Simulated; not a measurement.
# Abstraction of H: C2H6Se + C2HF2Si → C2H5Se + C2H2F2Si

Gas-phase species: C2H6Se `CC[SeH]`, singlet; C2HF2Si `C#C[Si](F)F`, doublet; C2H5Se `CC[Se]`, doublet; C2H2F2Si `C#C[SiH](F)F`, singlet. A radical takes H: the energy is the difference in strength between the Se–H bond broken and the Si–H bond made.

Shapes, held fixed at every level: PBE0-D4/def2-TZVP. Flexible molecules stand in one conformer, not always the lowest. Programs: an electronic-structure code. The zero-point and thermal change to 298 K, harmonic and unscaled (PBE0-D4/def2-TZVP), is +0.2 kJ/mol.

```
                level                    kind  ΔH(298 K) (kJ/mol)  less CCSD(T)/def2-TZVPP
          HF/def2-SVP            Hartree–Fock              -107.8                    -25.4
  B3LYP-D4/def2-TZVPP           global hybrid               -77.2                     +5.2
   PBE0-D4/def2-TZVPP           global hybrid               -69.3                    +13.1
r2SCAN0-D4/def2-TZVPP           global hybrid               -73.4                     +9.0
   wB97M-V/def2-TZVPP  range-separated hybrid               -90.5                     -8.1
    B2PLYP/def2-TZVPP           double hybrid               -80.7                     +1.7
        CCSD/def2-SVP   coupled cluster or CI               -90.8                     -8.4
   CCSD(T)/def2-TZVPP   coupled cluster or CI               -82.4                      0.0
```

The highest level, CCSD(T)/def2-TZVPP, gives ΔH(298 K) = -82.4 kJ/mol; the levels span -107.8 to -69.3. The column of differences is taken from that level and isn't an error. No measured value is set beside it here. Open shells run unrestricted. Relativity is left out for Se. Outer-core shells of Se are correlated, in sets that cover them unevenly.

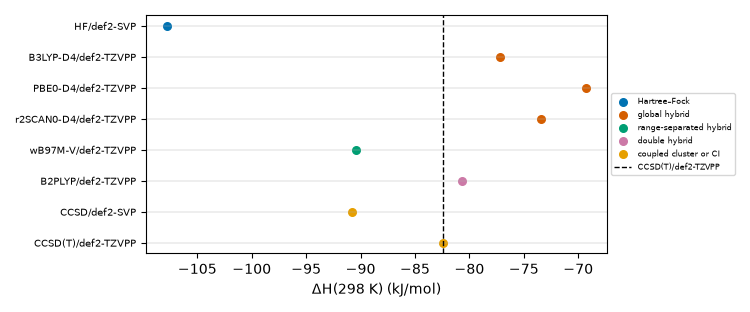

The values of the table, level by level.

Timing: 32 timed runs behind this (inputs of 6 to 9 atoms) took 1.9 s to 2.4 min of wall time each (median 8.3 s), on 2 to 4 threads of Arm Neoverse V1 or Arm Neoverse V2 (where recorded). For example: PBE0-D4/def2-TZVPP single point (4 runs), 2.7 to 8.5 s each; CCSD(T)/def2-SVP single point (4 runs), 1.9 to 8 s each; wB97M-V/def2-TZVPP single point (4 runs), 9.5 to 31 s each; CCSD(T)/def2-TZVPP single point (4 runs), 29 s to 2.4 min each. Each time covers all that its run computed. Some hosts were shared with other jobs. The program was a development build.
